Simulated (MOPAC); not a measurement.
**C4H6F2 (SMILES C/C=C(\F)CF) at PM3**

Aim: the adiabatic ionisation energy of C4H6F2 at PM3, from 2 runs. 

Program for the calculation: MOPAC 23.2.5.

4 further runs of the same task are left out: 4 set aside as unsound or not needed.

## Step 1: The molecule

C4H6F2: 12 atoms, total charge 0, spin state singlet. As SMILES, `C/C=C(\F)CF`. All atoms were displaced at random from a relaxed shape. The run starts from this shape.

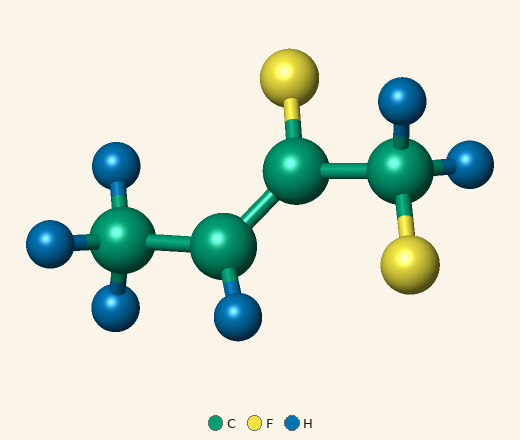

The structure, seen from a chosen angle (carbon teal, fluorine yellow, hydrogen blue).

## Step 2: A structure relaxation at PM3

Contents of job.mop:

```
PM3 CYCLES=300 GRADIENTS BONDS EF GNORM=0.02 DISP AUX(PRECISION=6) T=10M THREADS=1
C4H6F2

C     -0.481933    -1.718575    -0.767877
C      0.290995    -0.546244    -0.303099
C     -0.232263     0.496740     0.272431
F     -1.572924     0.644584     0.479629
C      0.476594     1.719970     0.771138
F      1.850924     1.606774     0.571035
H     -1.547024    -1.612641    -0.592498
H     -0.326302    -1.902391    -1.830458
H     -0.175738    -2.648921    -0.263275
H      1.376079    -0.548225    -0.414969
H      0.119339     2.622764     0.257947
H      0.275882     1.849262     1.834550
```

Launch:

```console
$ mopac job.mop
```

job.out:

```text
MOPAC v23.2.5
PM3 CALCULATION RESULTS
[...]
 *  GNORM      - EXIT WHEN GRADIENT NORM DROPS BELOW 0.020
[...]
           Empirical Formula: C4 H6 F2  =    12 atoms
      MOLECULAR POINT GROUP   :   Cs
[...]
 CYCLE:     1 TIME:   0.008 TIME LEFT: 10.00M  GRAD.:   136.331 HEAT: -83.39248
[...]
 CYCLE:    61 TIME:   0.000 TIME LEFT: 10.00M  GRAD.:     0.018 HEAT: -87.32604
[...]
     SCF FIELD WAS ACHIEVED
[...]
                              SUM =        -87.32604 KCAL/MOL = FINAL HEAT OF FORMATION
          TOTAL ENERGY            =      -1447.01715 EV
          ELECTRONIC ENERGY       =      -4475.43400 EV
          CORE-CORE REPULSION     =       3028.41685 EV
          COSMO AREA              =        124.75 SQUARE ANGSTROMS
          COSMO VOLUME            =        110.46 CUBIC ANGSTROMS
          GRADIENT NORM           =          0.01797          =       0.00519 PER ATOM
          IONIZATION POTENTIAL    =         10.060537 EV
          HOMO LUMO ENERGIES (EV) =        -10.061  0.399
          NO. OF FILLED LEVELS    =         18
          MOLECULAR WEIGHT        =         92.0882         POINT GROUP:  Cs
[...]
              NET ATOMIC CHARGES AND DIPOLE CONTRIBUTIONS
  ATOM NO.   TYPE          CHARGE      No. of ELECS.   s-Pop       p-Pop
    1          C          -0.072290        4.0723     1.12113     2.95116
    2          C          -0.144947        4.1449     1.19103     2.95392
    3          C          -0.046517        4.0465     1.19686     2.84965
    4          F          -0.092115        7.0921     1.76011     5.33200
    5          C           0.097371        3.9026     1.13734     2.76529
    6          F          -0.139380        7.1394     1.77606     5.36332
    7          H           0.053498        0.9465     0.94650
    8          H           0.051186        0.9488     0.94881
    9          H           0.051112        0.9489     0.94889
   10          H           0.122045        0.8780     0.87796
   11          H           0.060028        0.9400     0.93997
   12          H           0.060010        0.9400     0.93999
 DIPOLE           X         Y         Z       TOTAL
 POINT-CHG.     0.170    -0.274    -0.145     0.354
 HYBRID        -0.118     0.004     0.015     0.119
 SUM            0.052    -0.270    -0.130     0.304
[...]
 * JOB ENDED NORMALLY *
[...]
```

Wall time 0.28 s (1 thread of Arm Neoverse N1, shared host).

Steps, from the record of the run:

```csv
step,energy from the first frame kept (eV),largest force (eV/Å)
0,0.0000,3.9790
3,-0.1322,1.0651
6,-0.1616,0.2821
9,-0.1689,0.1175
12,-0.1695,0.1444
15,-0.1700,0.0369
18,-0.1704,0.0306
21,-0.1706,0.0060
24,-0.1706,0.0023
27,-0.1706,0.0013
30,-0.1706,0.0017
33,-0.1706,0.0025
36,-0.1706,0.0008
39,-0.1706,0.0013
42,-0.1706,0.0012
45,-0.1706,0.0009
48,-0.1706,0.0013
51,-0.1706,0.0005
54,-0.1706,0.0015
57,-0.1706,0.0020
60,-0.1706,0.0004
```

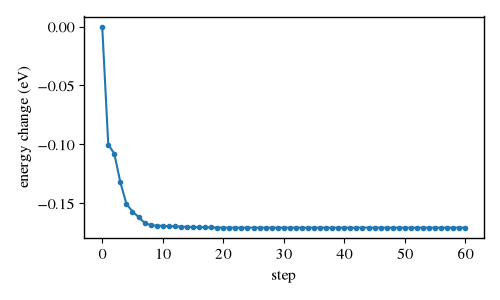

Energy along the run.

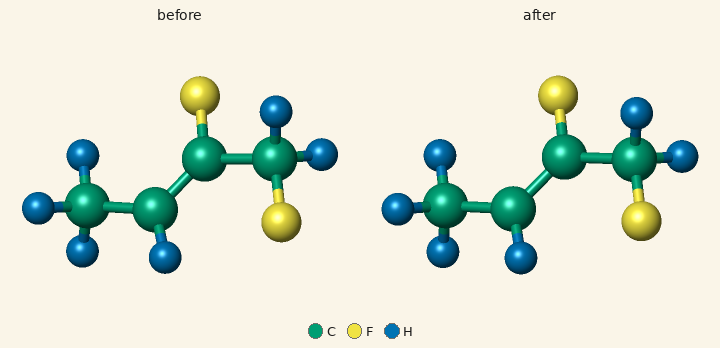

Before and after, at one scale.

After the run. Bond lengths: C1–C2 1.477 Å, C2–C3 1.342 Å, C3–F4 1.345 Å, C3–C5 1.515 Å, C5–F6 1.357 Å, C1–H7 1.098 Å, C1–H8 1.099 Å, C1–H9 1.099 Å, C2–H10 1.097 Å, C5–H11 1.104 Å, C5–H12 1.104 Å. Some angles: C1–C2–C3 124.6°, C2–C3–F4 121.9°, C2–C3–C5 125.4°, F4–C3–C5 112.7°, C3–C5–F6 113.2°, C1–C2–H10 116.2°, C3–C2–H10 119.2°, C2–C1–H7 113.7°, C2–C1–H8 110.1°, C2–C1–H9 110.2°.

## Step 3: The doublet cation: a structure relaxation at PM3

Contents of mol.mop:

```
PM3 GNORM=0.05 CYCLES=300 UHF DOUBLET CHARGE=1 DISP THREADS=1 AUX(PRECISION=6)
C4H6F2

C     -0.482753 +1    -1.733620 +1    -0.773500 +1
C      0.282150 +1    -0.564252 +1    -0.296182 +1
C     -0.262022 +1     0.519707 +1     0.278821 +1
F     -1.588012 +1     0.631667 +1     0.473093 +1
C      0.504804 +1     1.728780 +1     0.774141 +1
F      1.843387 +1     1.628200 +1     0.578749 +1
H     -1.565064 +1    -1.648547 +1    -0.611947 +1
H     -0.319118 +1    -1.878827 +1    -1.850187 +1
H     -0.142103 +1    -2.643934 +1    -0.261261 +1
H      1.369855 +1    -0.608217 +1    -0.432776 +1
H      0.169382 +1     2.639032 +1     0.248153 +1
H      0.346219 +1     1.867802 +1     1.857307 +1
```

Launch:

```console
$ mopac mol.mop
```

mol.out:

```text
MOPAC v23.2.5
PM3 CALCULATION RESULTS
[...]
 *  GNORM      - EXIT WHEN GRADIENT NORM DROPS BELOW 0.050
[...]
           Empirical Formula: C4 H6 F2  =    12 atoms
      MOLECULAR POINT GROUP   :   Cs
[...]
 CYCLE:     1 TIME:   0.008 TIME LEFT:  2.00D  GRAD.:   215.128 HEAT:  138.5312
[...]
 CYCLE:    26 TIME:   0.008 TIME LEFT:  2.00D  GRAD.:     0.045 HEAT:  131.7164
[...]
     SCF FIELD WAS ACHIEVED
[...]
                              SUM =        131.71644 KCAL/MOL = FINAL HEAT OF FORMATION
          TOTAL ENERGY            =      -1437.51857 EV
          ELECTRONIC ENERGY       =      -4461.11742 EV
          CORE-CORE REPULSION     =       3023.59885 EV
          COSMO AREA              =        124.40 SQUARE ANGSTROMS
          COSMO VOLUME            =        110.10 CUBIC ANGSTROMS
          GRADIENT NORM           =          0.04483          =       0.01294 PER ATOM
          IONIZATION POTENTIAL    =         16.420150 EV
          ALPHA SOMO LUMO (EV)    =        -16.420 -7.381
          BETA  SOMO LUMO (EV)    =        -18.195 -8.902
          NO. OF ALPHA ELECTRONS  =         18
          NO. OF BETA  ELECTRONS  =         17
          MOLECULAR WEIGHT        =         92.0882         POINT GROUP:  Cs
[...]
              NET ATOMIC CHARGES AND DIPOLE CONTRIBUTIONS
  ATOM NO.   TYPE          CHARGE      No. of ELECS.   s-Pop       p-Pop
    1          C          -0.171695        4.1717     1.13584     3.03585
    2          C           0.155536        3.8445     1.23199     2.61248
    3          C           0.220542        3.7795     1.24617     2.53329
    4          F           0.008916        6.9911     1.74615     5.24494
    5          C           0.038704        3.9613     1.14720     2.81410
    6          F          -0.091089        7.0911     1.77033     5.32076
    7          H           0.109705        0.8903     0.89030
    8          H           0.150456        0.8495     0.84954
    9          H           0.149901        0.8501     0.85010
   10          H           0.156589        0.8434     0.84341
   11          H           0.136219        0.8638     0.86378
   12          H           0.136218        0.8638     0.86378
 DIPOLE           X         Y         Z       TOTAL
 POINT-CHG.    -0.475    -2.512    -1.141     2.800
 HYBRID        -0.201    -0.065    -0.009     0.212
 SUM           -0.676    -2.577    -1.150     2.902
[...]
                    (S**2)  =    0.755276
[...]
 * JOB ENDED NORMALLY *
[...]
```

Run time: 0.18 s. Hardware: 1 thread of Arm Neoverse N1, shared host.

Step by step:

```
step  energy from the first frame kept (eV)  largest force (eV/Å)
   0                                 0.0000                6.6353
   2                                -0.2792                0.6642
   4                                -0.2889                0.4322
   6                                -0.2933                0.2249
   8                                -0.2947                0.1539
  10                                -0.2951                0.0636
  12                                -0.2952                0.0384
  14                                -0.2953                0.0255
  16                                -0.2954                0.0189
  18                                -0.2955                0.0116
  20                                -0.2955                0.0062
  22                                -0.2955                0.0024
  24                                -0.2955                0.0013
  25                                -0.2955                0.0008
```

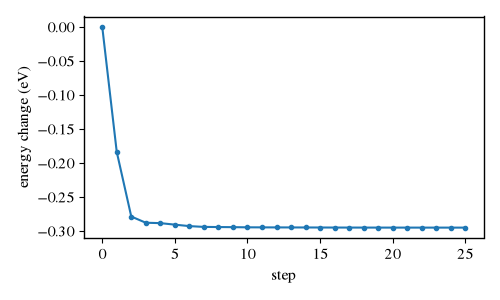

Energy along the run.

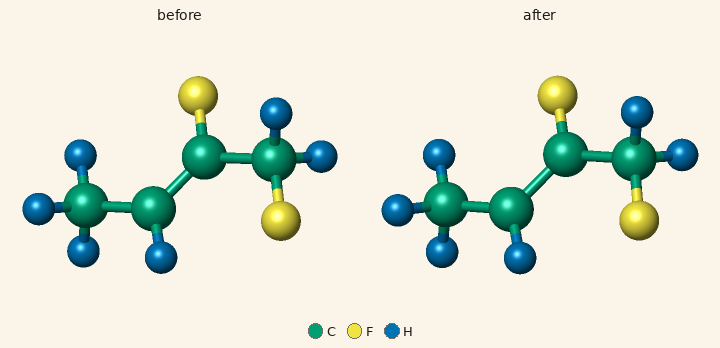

Before and after, at one scale.

After the run. Bond lengths: C1–C2 1.440 Å, C2–C3 1.431 Å, C3–F4 1.313 Å, C3–C5 1.502 Å, C5–F6 1.350 Å, C1–H7 1.100 Å, C1–H8 1.111 Å, C1–H9 1.111 Å, C2–H10 1.106 Å, C5–H11 1.112 Å, C5–H12 1.112 Å. Some angles: C1–C2–C3 123.5°, C2–C3–F4 119.9°, C2–C3–C5 124.1°, F4–C3–C5 116.0°, C3–C5–F6 113.0°, C1–C2–H10 118.8°, C3–C2–H10 117.7°, C2–C1–H7 116.5°, C2–C1–H8 109.9°, C2–C1–H9 110.0°.

## Step 4: Outcome

At PM3:

| quantity | value |
| --- | --- |
| run 1, PM3: total energy at the end | -53.17690 Eh |
| run 1, PM3: dipole moment | 0.30 D |
| run 1, PM3: HOMO energy | -10.06 eV |
| run 1, PM3: LUMO energy | 0.40 eV |
| run 1, PM3: HOMO–LUMO gap | 10.46 eV |
| run 1, PM3: heat of formation | -87.3 kcal/mol |
| doublet cation: total energy at the end | -52.82783 Eh |
| doublet cation: HOMO energy (over α and β) | -16.42 eV |
| doublet cation: LUMO energy (over α and β) | -8.90 eV |
| doublet cation: heat of formation | 131.7 kcal/mol |
| doublet cation: ⟨S²⟩ | 0.755 |
| adiabatic ionisation energy (to the doublet cation, no zero-point term) | 9.499 eV |

What this shows: The adiabatic ionisation energy (to the doublet cation, no zero-point term) is 9.50 eV (916 kJ/mol). The optimisation (run 1, PM3) took 60 steps and changed the energy by -0.171 eV. The optimisation (doublet cation) took 25 steps and changed the energy by -0.296 eV.
